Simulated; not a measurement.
System: 1T-PtTe2, 5 layers.

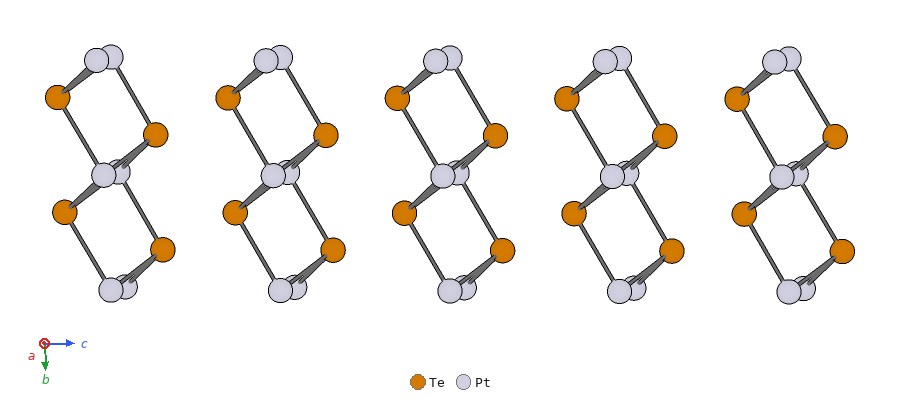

The structure (tellurium orange, platinum light grey). 1×2×1 cells are drawn. Some periodic images of atoms are drawn too.

The cell holds 15 atoms: 10 Te and 5 Pt. Cell: a = 4.037 Å, b = 4.037 Å, c = 40.240 Å, α = 90.0°, β = 90.0°, γ = 120.0°. Vacuum lies along c.

```xyz
15
Lattice="4.0368 0.0000 0.0000 -2.0184 3.4959 0.0000 0.0000 0.0000 40.2403" Properties=species:S:1:pos:R:3
Te    2.0184    1.1653    8.5000
Pt    0.0000    0.0000    9.8914
Te    0.0000    2.3306   11.2424
Te    2.0184    1.1653   13.6406
Pt    0.0000    0.0000   15.0044
Te    0.0000    2.3306   16.3770
Te    2.0184    1.1653   18.7489
Pt    0.0000    0.0000   20.1201
Te    0.0000    2.3306   21.4914
Te    2.0184    1.1653   23.8633
Pt    0.0000    0.0000   25.2359
Te    0.0000    2.3306   26.5997
Te    2.0184    1.1653   28.9979
Pt    0.0000    0.0000   30.3488
Te    0.0000    2.3306   31.7403
```

Level of theory: plane-wave DFT, PBE, built-in PAW. Settings: cutoff 420 eV, 12×12×1 k-mesh, Fermi-Dirac occupations, smearing width 0.05 eV, surface 1T-PtTe2, 5 layers. The slab has an inversion centre, so with spin-orbit coupling every level stays doubly degenerate, and a Rashba splitting of one face can't be read off as a split pair. Image-potential states are missing at this level, since the potential falls off too fast in the vacuum.

Shares of the projected weight; 15 atomic layers.

Give the electronic bands at this level of theory.

An even count of 250 valence electrons could fill 125 bands, but bands overlap in energy here, so the system is a metal. Of the bands kept, 6 cross the Fermi level on this path.

The electronic bands at the labelled points (eV, zero at the Fermi level):

```csv
point,band 122,band 123,band 124,band 125,band 126,band 127,band 128,band 129
Γ,-0.46,-0.09,0.67,0.95,0.95,1.28,1.28,1.32
M,-2.28,-1.83,-1.28,-0.85,0.26,0.40,0.73,0.87
K,-2.03,-2.03,-1.78,-1.78,-0.10,-0.10,0.38,0.38
Γ,-0.46,-0.09,0.67,0.95,0.95,1.28,1.28,1.32
```

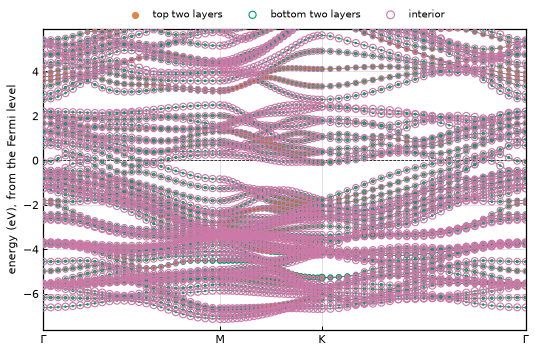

Electronic bands along the path; dots are coloured as in the legend, and their area grows with the weight.

Wall times in the study that this comes from, which may hold more runs than are used here (Te2Pt, 15 atoms, k-mesh 12×12×1, cutoff 420 eV), all on 8 threads of Arm Neoverse N1, shared host:

| run | level | runs | wall time |
| --- | --- | --- | --- |
| cell relaxation | PBE-D3(BJ) | 1 | 13 min |
| SCF, bands and DOS | PBE | 1 | 6 min |
| SCF and bands | PBE, spin-orbit | 2 | 33 to 41 min each |
| SCF, bands and DOS (altered settings) | PBE | 1 | 6.2 min |

[Logs are printed without paths, hosts, clocks, repeated set-up lines and the standing remarks that a program may print on its own settings, such as how far it seeks lower states.]

[Hosts, paths, dates, database ids (printed as entryN), source tags and the programs' standing remarks are cut or masked in the printed files.]

[Maps of the electrostatic potential energy from the program leave out the sawtooth potential of an applied field or a dipole correction, so their vacuum need not be flat; planar profiles and work functions include it.]
